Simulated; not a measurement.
LaPtSi₃: geometry relaxation

The run: geometry relaxation of LaPtSi₃ (I4mm, 5 atoms in the cell). Method and program: DFT, PBE, plane waves, PAW, no spin polarisation.

The structure was built on a prototype by a generator; it need not be a known phase. Figures and captions count atoms from 1; the log counts them from 0 in places.

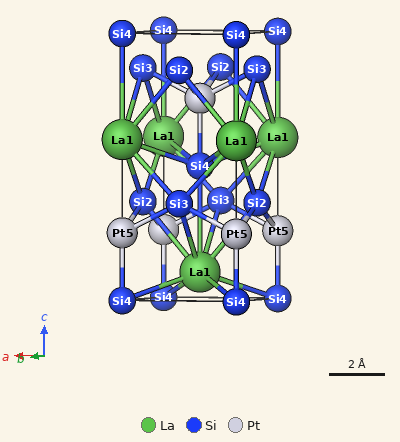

*The input geometry (ball-and-stick view of the cell 2 times as large as that of the calculation, set on its symmetry axes, seen at an oblique angle; atoms are numbered from 1 in the order of the input).*

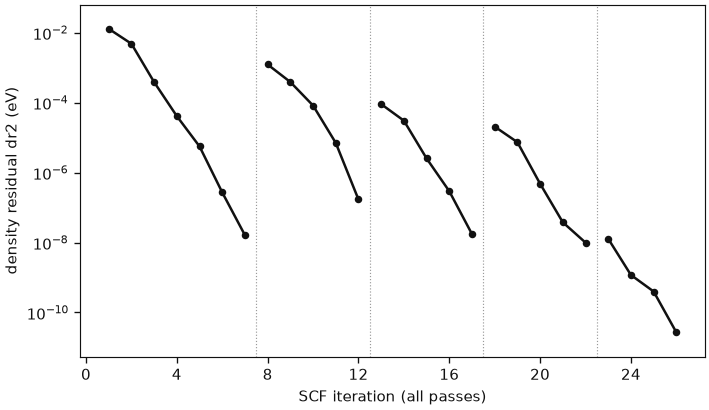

*Convergence of the self-consistent field: density residual dr2 against the SCF iteration. The dotted lines part the SCF passes of the relaxation: geometry steps, rejected trials and re-solves on a re-selected basis.*

The 5 passes take 4 to 7 iterations each, 26 in all.

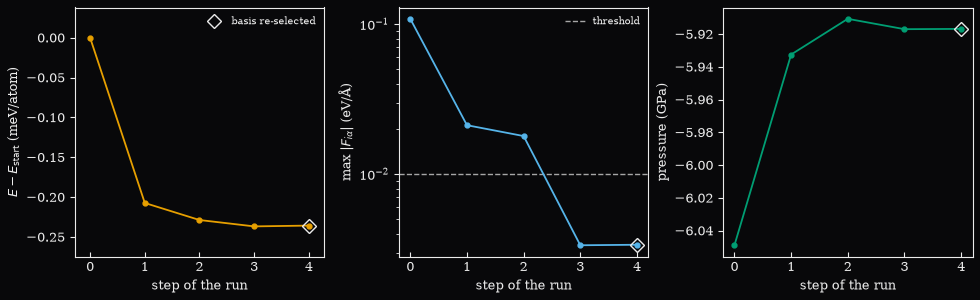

*Progress of the relaxation, step by step (the first geometry is step 0 here and step 1 in the log).*

The atom that moves furthest relative to the cell is Pt5 (0.011 Å). By element the largest moves are Pt 0.011 Å, La 0.010 Å, Si 0.007 Å. Among the contacts that change: La1–Pt5 3.439 → 3.416 Å, La1–Si4 3.902 → 3.917 Å, Si2–Pt5 2.488 → 2.481 Å, La1–Si2 3.240 → 3.236 Å. The space group stays I4mm (No. 107). After 3 geometry steps the energy has fallen by 0.2 meV per atom. The largest force component goes from 0.11 to 0.0034 eV/Å. The pressure goes from −6.05 to −5.92 GPa. A last SCF at the same geometry on a re-selected plane-wave basis shifts the energy by +0.0 meV per atom. (Atoms are counted from 1 in the order of the input.)

The input and output of the run follow.

## Input
```yaml
crystal:
  lattice:
    - [-2.235167534, 2.235167534, 4.9185822889]
    - [2.235167534, -2.235167534, 4.9185822889]
    - [2.235167534, 2.235167534, -4.9185822889]
  atoms:
    - { symbol: La, position: [0.6020000155, 0.6020000155, 0.0] }
    - { symbol: Si, position: [0.8635020319, 0.3635020319, 0.5] }
    - { symbol: Si, position: [0.3635020319, 0.8635020319, 0.5] }
    - { symbol: Si, position: [-0.0013396759, -0.0013396759, 0.0] }
    - { symbol: Pt, position: [0.2524335866, 0.2524335866, 0.0] }
basis:
  ecutwfc: 420
kpoints:
  mp_grid: { grid: [6, 6, 6] }
hamiltonian:
  xc: pbe
scf:
  occupations: { method: fermi_dirac, width: 0.15 }
output:
  forces: true
  stress: true
  eigenvalues: true
relax:
  adjacent_minimum: "off"
  f_tol: 0.01
  max_steps: 30
  cell: { stress_tol: 0.1, fix: [volume] }
```

Command:
```bash
dft run input.yaml --threads 1 --pin off --max-ram 2560MiB --backend cpu --events-out ev --progress --plain --runs-dir out
```

## The program's output
```
band count auto-derived: 27 (N_el = 41.0; filled up to band 21; 26 by the electrons, moments and atoms)
Engine: dft, x86_64-unknown-linux-gnu
Pseudopotentials: kind: paw
Pseudopotential: La, paw, valence charge 11, recommended cutoff 420 eV (normal), La.paw
Pseudopotential: Si, paw, valence charge 4, recommended cutoff 420 eV (normal), Si.paw
Pseudopotential: Pt, paw, valence charge 18, recommended cutoff 420 eV (normal), Pt.paw
Functional definition: PBE
  parameter kappa = 0.804
  parameter beta = 0.06672455060314922
  exchange = pbe_x(kappa = kappa, mu = beta*pi^2/3)
  correlation = pbe_c(beta = beta)
Crystal: 5 atoms, lattice volume = 98.292 Å³
Basis set: ecut = 420 eV, 1961 PW (Γ), exchange–correlation on 80×80×80 points (8 copies of the dense FFT grid, shifted against one another)
Bands: 27, of which v1, the nominal top of the filled ones, is band 21 counted from 1 (20 counted from 0)
Symmetry: 8 space group operations
Space group: I4mm (ITA 107), of the structure as read, at distance tolerance 4.6e-5 Å
k-points: 30 of 216 (time reversal used)
Non-local potential: La, projectors of the file, l = 0: 3, l = 1: 2, l = 2: 2, l = 3: 3
Non-local potential: Si, projectors of the file, l = 0: 2, l = 1: 2, l = 2: 2
Non-local potential: Pt, projectors of the file, l = 0: 3, l = 1: 2, l = 2: 2, l = 3: 1
PAW form: soft (Blöchl's): semilocal exchange-correlation on the pseudo side does not see the compensation charge
PAW one-centre angular grid: La, 590 points (default); XC on 64 Gauss nodes
PAW one-centre angular grid: Si, 110 points (default); XC on 64 Gauss nodes
PAW one-centre angular grid: Pt, 590 points (default); XC on 64 Gauss nodes
Initial density: superposition of atomic densities (neutral atoms: chi_scale 0, normalization atom), corrected by the library's trained network
Initial wavefunctions: pseudopotential atomic-orbital guess
Functional: x = pbe(κ = 0.804, μ = 0.2195149727645171), c = pbe(β = 0.06672455060314922)
SCF iter   1: F=—  HF=-20684.721199 eV  |F-HF|=—  |Δ(HF+E_count)|=         —  Δρ=3.37e-3  dr2=1.29e-2  ethr=1.77e-3  ⟨swp⟩=5.0  Hψ=3366  notcnv=0
preconditioner: auto → Kerker (q_TF=auto, 2.358 Å⁻¹)  [metal: Δε(μ)=0.059 eV  Ē_g=8.492 eV  σ=0.150 eV  W_gap=0.10  n_scr=14 (ndim 8)  ℏωp=20.9 eV  f_vac=0.000  D(μ)=1.70/eV (n_scr^D=10)]
SCF iter   2: F=—  HF=-20684.721466 eV  |F-HF|=—  |Δ(HF+E_count)|=   2.66e-4  Δρ=2.01e-3  dr2=4.82e-3  ethr=3.14e-5  ⟨swp⟩=2.0  Hψ=1241  notcnv=0
SCF iter   3: F=—  HF=-20684.721123 eV  |F-HF|=—  |Δ(HF+E_count)|=   3.43e-4  Δρ=4.87e-4  dr2=3.86e-4  ethr=1.18e-5  ⟨swp⟩=2.0  Hψ=1144  notcnv=0
SCF iter   4: F=—  HF=-20684.721071 eV  |F-HF|=—  |Δ(HF+E_count)|=   5.22e-5  Δρ=1.76e-4  dr2=4.11e-5  ethr=9.42e-7  ⟨swp⟩=2.1  Hψ=1141  notcnv=0
SCF iter   5: F=—  HF=-20684.721073 eV  |F-HF|=—  |Δ(HF+E_count)|=   2.02e-6  Δρ=6.56e-5  dr2=5.60e-6  ethr=1.00e-7  ⟨swp⟩=2.5  Hψ=1402  notcnv=0
SCF iter   6: F=—  HF=-20684.721074 eV  |F-HF|=—  |Δ(HF+E_count)|=   5.06e-7  Δρ=1.33e-5  dr2=2.71e-7  ethr=1.37e-8  ⟨swp⟩=2.2  Hψ=1290  notcnv=0
SCF iter   7: F=-20684.721074 eV  HF=-20684.721074 eV  |F-HF|=4.94e-9  |Δ(HF+E_count)|=   4.32e-8  Δρ=3.79e-6  dr2=1.62e-8  ethr=2.44e-10  ⟨swp⟩=6.2  Hψ=3624  notcnv=0
SCF 1 converged in 7 iterations: F = -20684.721074 eV  dr2 = 1.62e-8
  greatest PAW one-centre occupation: 1.000 electrons in one spin orbital (limit 2), on the Pt atom at site 4 (counted from 0), in its partial waves of l = 0
relax step   1: F+E_penalty+E_count = -20684.72107356 eV  Δ(F+E_penalty+E_count) = +0.000e0 eV  max|allowed force component| = 1.085e-1 eV/Å  Δτ_max = 0.0000 Å  P = -6.049 GPa  Ω = 98.292 Å³  fix = [volume]  reactions: volume -6.049 GPa  (7 SCF iters, dr2 threshold 1.00e-7 eV, accepted)
Initial density: handed on by an earlier stage of this run
Initial wavefunctions: those handed on with the density
iter 1 solved again at ethr=2.72e-6 eV; its pass at ethr=3.10e-3 eV (dr2=1.12e-3 eV) is discarded
SCF iter   1: F=—  HF=-20684.722471 eV  |F-HF|=—  |Δ(HF+E_count)|=         —  Δρ=1.03e-3  dr2=1.23e-3  ethr=2.72e-6  ⟨swp⟩=3.0  Hψ=4412  notcnv=0
preconditioner: auto → Kerker (q_TF=auto, 2.358 Å⁻¹)  [metal: Δε(μ)=0.050 eV  Ē_g=8.467 eV  σ=0.150 eV  W_gap=0.08  n_scr=14 (ndim 8)  ℏωp=20.9 eV  f_vac=0.000  D(μ)=1.71/eV (n_scr^D=10)]
SCF iter   2: F=—  HF=-20684.722234 eV  |F-HF|=—  |Δ(HF+E_count)|=   2.37e-4  Δρ=5.59e-4  dr2=3.88e-4  ethr=2.72e-6  ⟨swp⟩=2.7  Hψ=1168  notcnv=0
SCF iter   3: F=—  HF=-20684.722128 eV  |F-HF|=—  |Δ(HF+E_count)|=   1.06e-4  Δρ=2.07e-4  dr2=8.26e-5  ethr=9.46e-7  ⟨swp⟩=2.1  Hψ=1166  notcnv=0
SCF iter   4: F=—  HF=-20684.722113 eV  |F-HF|=—  |Δ(HF+E_count)|=   1.56e-5  Δρ=5.36e-5  dr2=7.06e-6  ethr=2.02e-7  ⟨swp⟩=2.0  Hψ=1103  notcnv=0
SCF iter   5: F=-20684.722111 eV  HF=-20684.722111 eV  |F-HF|=2.70e-8  |Δ(HF+E_count)|=   1.48e-6  Δρ=1.33e-5  dr2=1.70e-7  ethr=1.22e-9  ⟨swp⟩=4.8  Hψ=4131  notcnv=0
SCF 2 converged in 5 iterations: F = -20684.722111 eV  dr2 = 1.70e-7
relax step   2: F+E_penalty+E_count = -20684.72211105 eV  Δ(F+E_penalty+E_count) = -1.037e-3 eV  max|allowed force component| = 2.119e-2 eV/Å  Δτ_max = 0.0102 Å  P = -5.932 GPa  Ω = 98.292 Å³  energy of the carried Pulay correction = -2.693e-18 eV  fix = [volume]  reactions: volume -5.932 GPa  (5 SCF iters, dr2 threshold 5.00e-7 eV, accepted)
iter 1 solved again at ethr=2.54e-7 eV; its pass at ethr=3.10e-3 eV (dr2=1.04e-4 eV) is discarded
SCF iter   1: F=—  HF=-20684.722237 eV  |F-HF|=—  |Δ(HF+E_count)|=         —  Δρ=2.36e-4  dr2=9.05e-5  ethr=2.54e-7  ⟨swp⟩=2.6  Hψ=4565  notcnv=0
preconditioner: auto → Kerker (q_TF=auto, 2.358 Å⁻¹)  [metal: Δε(μ)=0.013 eV  Ē_g=8.465 eV  σ=0.150 eV  W_gap=0.02  n_scr=14 (ndim 8)  ℏωp=20.9 eV  f_vac=0.000  D(μ)=1.71/eV (n_scr^D=10)]
SCF iter   2: F=—  HF=-20684.722225 eV  |F-HF|=—  |Δ(HF+E_count)|=   1.16e-5  Δρ=1.32e-4  dr2=3.05e-5  ethr=2.21e-7  ⟨swp⟩=2.2  Hψ=1135  notcnv=0
SCF iter   3: F=—  HF=-20684.722218 eV  |F-HF|=—  |Δ(HF+E_count)|=   6.58e-6  Δρ=4.09e-5  dr2=2.54e-6  ethr=7.44e-8  ⟨swp⟩=2.0  Hψ=1117  notcnv=0
SCF iter   4: F=—  HF=-20684.722218 eV  |F-HF|=—  |Δ(HF+E_count)|=   4.67e-7  Δρ=1.32e-5  dr2=2.93e-7  ethr=6.18e-9  ⟨swp⟩=2.0  Hψ=1212  notcnv=0
SCF iter   5: F=-20684.722218 eV  HF=-20684.722218 eV  |F-HF|=3.71e-9  |Δ(HF+E_count)|=   5.21e-8  Δρ=4.04e-6  dr2=1.74e-8  ethr=1.40e-10  ⟨swp⟩=5.2  Hψ=3185  notcnv=0
SCF 3 converged in 5 iterations: F = -20684.722218 eV  dr2 = 1.74e-8
relax step   3: F+E_penalty+E_count = -20684.72221780 eV  Δ(F+E_penalty+E_count) = -1.068e-4 eV  max|allowed force component| = 1.794e-2 eV/Å  Δτ_max = 0.0026 Å  P = -5.911 GPa  Ω = 98.292 Å³  energy of the carried Pulay correction = +1.616e-17 eV  fix = [volume]  reactions: volume -5.911 GPa  (5 SCF iters, dr2 threshold 5.74e-8 eV, accepted)
iter 1 solved again at ethr=4.75e-8 eV; its pass at ethr=3.10e-3 eV (dr2=1.95e-5 eV) is discarded
SCF iter   1: F=—  HF=-20684.722267 eV  |F-HF|=—  |Δ(HF+E_count)|=         —  Δρ=8.81e-5  dr2=2.06e-5  ethr=4.75e-8  ⟨swp⟩=2.5  Hψ=4278  notcnv=0
preconditioner: auto → Kerker (q_TF=auto, 2.358 Å⁻¹)  [metal: Δε(μ)=0.010 eV  Ē_g=8.466 eV  σ=0.150 eV  W_gap=0.02  n_scr=14 (ndim 8)  ℏωp=20.9 eV  f_vac=0.000  D(μ)=1.71/eV (n_scr^D=10)]
SCF iter   2: F=—  HF=-20684.722261 eV  |F-HF|=—  |Δ(HF+E_count)|=   6.38e-6  Δρ=4.98e-5  dr2=7.38e-6  ethr=4.75e-8  ⟨swp⟩=1.0  Hψ=826  notcnv=0
SCF iter   3: F=—  HF=-20684.722258 eV  |F-HF|=—  |Δ(HF+E_count)|=   2.37e-6  Δρ=1.19e-5  dr2=4.79e-7  ethr=1.80e-8  ⟨swp⟩=2.1  Hψ=1252  notcnv=0
SCF iter   4: F=—  HF=-20684.722258 eV  |F-HF|=—  |Δ(HF+E_count)|=   1.33e-7  Δρ=5.55e-6  dr2=3.79e-8  ethr=1.17e-9  ⟨swp⟩=2.0  Hψ=1307  notcnv=0
SCF iter   5: F=-20684.722258 eV  HF=-20684.722258 eV  |F-HF|=6.50e-9  |Δ(HF+E_count)|=   1.51e-9  Δρ=2.72e-6  dr2=9.95e-9  ethr=4.91e-11  ⟨swp⟩=4.4  Hψ=2873  notcnv=0
SCF 4 converged in 5 iterations: F = -20684.722258 eV  dr2 = 9.95e-9
relax step   4: F+E_penalty+E_count = -20684.72225833 eV  Δ(F+E_penalty+E_count) = -4.053e-5 eV  max|allowed force component| = 3.354e-3 eV/Å  Δτ_max = 0.0014 Å  P = -5.917 GPa  Ω = 98.292 Å³  energy of the carried Pulay correction = +8.079e-17 eV  fix = [volume]  reactions: volume -5.917 GPa  (5 SCF iters, dr2 threshold 2.01e-8 eV, accepted)
Initial wavefunctions: pseudopotential atomic-orbital guess (no wavefunctions were taken with the density)
iter 1 solved again at ethr=1.87e-7 eV; its pass at ethr=3.10e-3 eV (dr2=7.67e-5 eV) is discarded
SCF iter   1: F=—  HF=-20684.722250 eV  |F-HF|=—  |Δ(HF+E_count)|=         —  Δρ=3.15e-6  dr2=1.28e-8  ethr=1.87e-7  ⟨swp⟩=3.9  Hψ=5957  notcnv=0
eigensolver tolerance schedule: the retry pair's looser diagonalisation over-reported the residual by 5977.92 of it (diagonalisation noise at 0.56 of the residual, at the tolerance the schedule requests for it); recorded, not acted on — ethr = c·dr2/N_el stays at c = 1.0e-1
preconditioner: auto → Kerker (q_TF=auto, 2.358 Å⁻¹)  [metal: Δε(μ)=0.011 eV  Ē_g=8.466 eV  σ=0.150 eV  W_gap=0.02  n_scr=14 (ndim 8)  ℏωp=20.9 eV  f_vac=0.000  D(μ)=1.71/eV (n_scr^D=10)]
SCF iter   2: F=—  HF=-20684.722253 eV  |F-HF|=—  |Δ(HF+E_count)|=   2.88e-6  Δρ=1.33e-6  dr2=1.18e-9  ethr=3.13e-11  ⟨swp⟩=2.8  Hψ=1639  notcnv=0
SCF iter   3: F=—  HF=-20684.722253 eV  |F-HF|=—  |Δ(HF+E_count)|=  2.33e-10  Δρ=7.66e-7  dr2=3.98e-10  ethr=1.00e-12  ⟨swp⟩=4.6  Hψ=2873  notcnv=0
SCF iter   4: F=-20684.722253 eV  HF=-20684.722253 eV  |F-HF|=1.09e-11  |Δ(HF+E_count)|=  1.82e-10  Δρ=1.17e-7  dr2=2.70e-11  ethr=1.00e-12  ⟨swp⟩=4.0  Hψ=2788  notcnv=0
SCF 5 converged in 4 iterations: F = -20684.722253 eV  dr2 = 2.70e-11
relax step   5: F+E_penalty+E_count = -20684.72225293 eV  Δ(F+E_penalty+E_count) = +5.406e-6 eV  max|allowed force component| = 3.380e-3 eV/Å  Δτ_max = 0.0000 Å  P = -5.917 GPa  Ω = 98.292 Å³  fix = [volume]  reactions: volume -5.917 GPa  stress off target by 5.95e-3 GPa on what of the cell is left free  SCF on the basis re-selected at this cell (its energy is not comparable with the rows above)  (4 SCF iters)
basis re-selected at this cell: Δ(F+E_penalty+E_count) = +5.406e-6 eV, ΔP = +0.000 GPa vs the last step (what re-selecting the basis moved, of the pressure what is left beyond the Pulay correction that the steps carried, after the strain that the cell walked since its last selection, with what the two solves' SCF thresholds leave and, on support functions, any second-order correction that the steps lacked; it is no measure of the basis error at this ecutwfc). This SCF's stress stands 5.95e-3 GPa from its target on what of the cell is left free (relax.cell.stress_tol is 1.00e-1 GPa) and its largest allowed force component is 3.38e-3 eV/Å (relax.f_tol is 1.00e-2 eV/Å): within both
SCF converged after 4 iterations
Free energy (F): -20684.722253 eV
Harris-Foulkes:  -20684.722253 eV  (|F-HF|=1.09e-11)
Internal energy: -20684.598374 eV  (E = F + TS)
E sigma→0 (E₀):  -20684.660313 eV
Entropy (-TS):   -0.123879 eV (-24.776 meV/atom)
Fermi energy:    12.362201 eV
--- Per-component energies (eV) ---
  E_band       = -292.009938
  E_kinetic    = 948.046449
  E_local      = -3103.787428  (includes V_loc(G=0)·N_el)
  E_nonlocal   = 369.007906
  E_hartree    = 1223.168633
  E_xc         = -567.953212
  E_vxc        = -592.459719  (∫ρ·V_xc dr)
  E_paw        = -16407.939142  (= ΣΔE_a)
  E_vpaw       = -359.154568  (= ΣTr[D̂ρ^β])
  E_aug_tail   = 0.000220  (compensation charges beyond the density's cutoff)
  E_ewald      = -3145.141799
  E_smearing   = -0.123879  (= −TS)
  E_closure    = 0.000000  (closes the sum)
  Σ components = -20684.722253   (vs F -20684.722253, Δ=0.00e0)
--- Forces (eV/Å), atoms counted from 1 ---
  atom   1  La     0.00000000    -0.00000000    -0.00338169
  atom   2  Si    -0.00000000     0.00000000     0.00153146
  atom   3  Si     0.00000000    -0.00000000     0.00153146
  atom   4  Si    -0.00000000     0.00000000     0.00270201
  atom   5  Pt     0.00000000     0.00000000    -0.00238992
  max |Σ_I F_I| component: 6.69e-6 eV/Å
--- Stress (GPa, compression-positive) ---
       -5.919824      -0.000000      -0.000000
       -0.000000      -5.919824       0.000000
       -0.000000      -0.000000      -5.910893
  P = ⅓ Tr σ = -5.9168 GPa (-59.168 kbar)
--- Band table (eV; the first three rows and the last of 30) ---
  k-point 0: bands = ["-86.8205", "-41.0338", "-41.0338", "-41.0239", "-20.4489", "-4.3119", "-4.1343", "-4.1343", "0.8166", "5.4003", "5.7574", "6.9213", "6.9213", "8.2837", "8.3870", "8.8336", "9.0413", "9.9311", "9.9311", "12.1639", "12.1639", "12.8534", "12.9759", "14.1194", "14.1580", "14.1580", "14.3935"]
  k-point 1: bands = ["-86.8205", "-41.0339", "-41.0339", "-41.0238", "-20.4443", "-4.3016", "-4.2047", "-4.1792", "1.2724", "4.8311", "5.5706", "6.7326", "7.1188", "8.1612", "8.4916", "8.8945", "9.1870", "10.1405", "10.4996", "10.8508", "11.4947", "13.2148", "13.8328", "14.0488", "14.1138", "14.1562", "14.4107"]
  k-point 2: bands = ["-86.8205", "-41.0342", "-41.0342", "-41.0237", "-20.4354", "-4.3113", "-4.2755", "-4.2671", "2.3816", "4.0968", "5.0554", "6.5027", "7.5528", "7.6008", "8.2357", "8.5589", "9.1736", "9.9691", "10.0841", "10.3195", "13.3917", "13.7709", "14.0359", "14.0843", "14.2216", "14.2587", "14.3346"]
  k-point 29: bands = ["-86.8205", "-41.0338", "-41.0338", "-41.0239", "-20.4472", "-4.4456", "-4.1405", "-4.1405", "1.7012", "4.3153", "5.1514", "7.2874", "7.2874", "7.3939", "8.4378", "9.3059", "9.3059", "9.6215", "11.3924", "12.9096", "12.9096", "13.7014", "13.7418", "13.8430", "14.0258", "14.1993", "14.1993"]
--- Relaxed structure (4 steps of the walk, 4 accepted, 1 SCFs on fresh bases) ---
  F+E_penalty+E_count = -20684.72225293 eV   max|allowed force component| = 3.380e-3 eV/Å   (the final SCF, on the basis selected at the relaxed cell)
  cell:  # Å, volume = 98.2924 Å³
    - [-2.2357107557932054, 2.2357107557932054, 4.916192394336068]
    - [2.2357107557932054, -2.2357107557932054, 4.916192394336068]
    - [2.2357107557932054, 2.2357107557932054, -4.916192394336068]
  atoms:
    - { symbol: La, position: [0.6010301189704478, 0.6010301189704478, -5.127609601892379e-19] }
    - { symbol: Si, position: [0.8630521935307738, 0.3630521935307739, 0.49999999999999994] }
    - { symbol: Si, position: [0.3630521935307739, 0.8630521935307738, 0.49999999999999994] }
    - { symbol: Si, position: [-0.0006233816780126555, -0.0006233816780126551, 3.0634714733099517e-19] }
    - { symbol: Pt, position: [0.2535868656460171, 0.2535868656460171, 4.516882947041763e-19] }
```

## Trajectory as extended XYZ (Å, eV, eV/Å), 5 frames, from step=1 to step=5
```
5
Lattice="-2.2352 2.2352 4.9186 2.2352 -2.2352 4.9186 2.2352 2.2352 -4.9186" Properties=species:S:1:pos:R:3:forces:R:3 step=1 energy=-20684.72107 pressure_GPa=-6.05
La    0.0000    0.0000    5.9220    0.0000   0.0000  -0.0365
Si    0.0000    2.2352    3.5758    0.0000   0.0000  -0.0540
Si    2.2352    0.0000    3.5758    0.0000   0.0000  -0.0540
Si    0.0000    0.0000   -0.0132    0.0000   0.0000   0.0358
Pt    0.0000    0.0000    2.4832    0.0000   0.0000   0.1085
5
Lattice="-2.2372 2.2372 4.9098 2.2372 -2.2372 4.9098 2.2372 2.2372 -4.9098" Properties=species:S:1:pos:R:3:forces:R:3 step=2 energy=-20684.72211 pressure_GPa=-5.93
La    0.0000    0.0000    5.9024    0.0000   0.0000   0.0130
Si    0.0000    2.2372    3.5666    0.0000   0.0000  -0.0213
Si    2.2372    0.0000    3.5666    0.0000   0.0000  -0.0213
Si    0.0000    0.0000   -0.0085    0.0000   0.0000   0.0120
Pt    0.0000    0.0000    2.4890    0.0000   0.0000   0.0171
5
Lattice="-2.2355 2.2355 4.9173 2.2355 -2.2355 4.9173 2.2355 2.2355 -4.9173" Properties=species:S:1:pos:R:3:forces:R:3 step=3 energy=-20684.72222 pressure_GPa=-5.91
La    0.0000    0.0000    5.9123    0.0000   0.0000  -0.0179
Si    0.0000    2.2355    3.5694    0.0000   0.0000   0.0161
Si    2.2355    0.0000    3.5694    0.0000   0.0000   0.0161
Si    0.0000    0.0000   -0.0059    0.0000   0.0000  -0.0014
Pt    0.0000    0.0000    2.4945    0.0000   0.0000  -0.0128
5
Lattice="-2.2357 2.2357 4.9162 2.2357 -2.2357 4.9162 2.2357 2.2357 -4.9162" Properties=species:S:1:pos:R:3:forces:R:3 step=4 energy=-20684.72226 pressure_GPa=-5.92
La    0.0000    0.0000    5.9096    0.0000   0.0000  -0.0033
Si    0.0000    2.2357    3.5697    0.0000   0.0000   0.0015
Si    2.2357    0.0000    3.5697    0.0000   0.0000   0.0015
Si    0.0000    0.0000   -0.0061    0.0000   0.0000   0.0027
Pt    0.0000    0.0000    2.4934    0.0000   0.0000  -0.0024
5
Lattice="-2.2357 2.2357 4.9162 2.2357 -2.2357 4.9162 2.2357 2.2357 -4.9162" Properties=species:S:1:pos:R:3:forces:R:3 step=5 energy=-20684.72225 pressure_GPa=-5.92
La    0.0000    0.0000    5.9096    0.0000   0.0000  -0.0034
Si    0.0000    2.2357    3.5697    0.0000   0.0000   0.0015
Si    2.2357    0.0000    3.5697    0.0000   0.0000   0.0015
Si    0.0000    0.0000   -0.0061    0.0000   0.0000   0.0027
Pt    0.0000    0.0000    2.4934    0.0000   0.0000  -0.0024
```

## Results in brief

| quantity | value |
| --- | --- |
| outcome | converged |
| space group (tolerance 0.01 Å) | I4mm (107) |
| electrons treated | 41 |
| free energy | −20684.7223 eV |
| Fermi energy | 12.362 eV |
| gap on the k-point mesh | none (metallic) |
| pressure | −5.92 GPa |
| final volume | 98.29 Å³ |
| largest force (length of the vector) at the end | 0.003 eV/Å |
| final cell | a = 5.845 Å, b = 5.845 Å, c = 5.845 Å, α = 135.02°, β = 135.02°, γ = 65.49° |
| hardware | 1 thread of Intel Xeon @ 2.50GHz (Skylake/Cascade Lake), 189 GiB of memory available, shared host |
| wall time | 91 s |
| peak memory | 0.44 GiB |

## Notes

Settings chosen away from the usual ones: volume x 1.06, shape and atoms relaxed. These settings are looser than, or depart from, a standard set-up, so the numbers are not reference values for this system. Results for this metal are sensitive to the k-point mesh. Spin–orbit coupling is left out, which matters for Pt.
